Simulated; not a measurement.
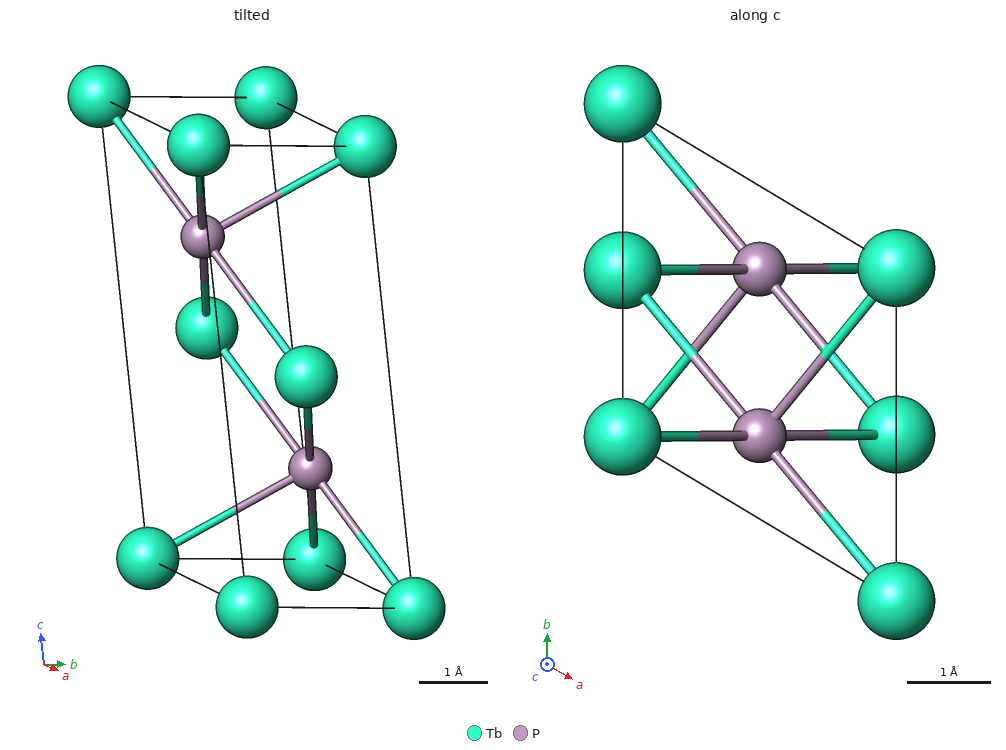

View slightly off an axis and along the c axis, drawn as a ball-and-stick model. The unit cell is outlined; an atom on or near a face, edge or corner is repeated at each equivalent position.

Size of the cell: a = 4.022 Å, b = 4.022 Å, c = 6.931 Å, α = 90.66°, β = 106.52°, γ = 119.34°.

Q: What is the chemical formula?

A: TbP. The cell holds 2 Tb, 2 P, counting shared atoms by their share.

Q: Is the bonded network molecular, chain-like, layered or three-dimensional?

A: The bonds build a three-dimensional framework.

Q: What structure would it have without the distortion?

A: Strictly the space group is Immm (No. 71, within 0.01 Å). It is a distorted form of a face-centred cubic structure, space group Fm-3m (No. 225) within 0.25 Å: rock salt (NaCl type).

Starting structure: a structure type known for this compound. The cell was then strained or its atoms displaced on purpose. It went into a calculation with the program.

Cost: the PBE single point behind this (4 atoms in its input) took 2.1 min of wall time on 2 threads of Arm Neoverse V1, with a peak memory of 0.84 GiB. The host was shared with other jobs. The program was a development build.
